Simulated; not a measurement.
```xyz
7
charge -1, multiplicity 1
C     0.2924   -0.0949    0.2303
C     0.8541   -0.6382   -0.7491
O    -1.2290    1.2200    2.2624
Si    1.8542   -1.4702   -1.9575
H    -0.6449    0.7446    1.5978
H    -1.9815    1.4773    1.7259
H     0.9313   -1.2913   -3.1861
```

Work out the structure from the coordinates.

Formula C2H3OSi(-). Judged by distances it falls into 2 fragments: C2HSi, H2O. All atoms lie on one plane. Coordination, clear cases only: 1 O bent; 1 Si bent.

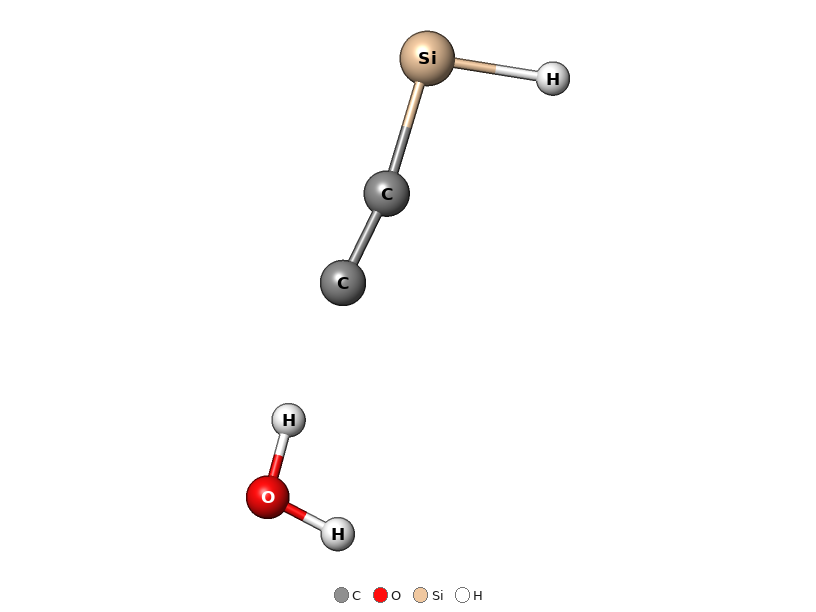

The picture comes from a calculation with the program.

The B3LYP-D4/def2-TZVPPD run behind this (7 atoms in its input) needed 3.7 s of wall time on 2 threads of Arm Neoverse V1. The host was shared, so the time is rough. The program was a development build.
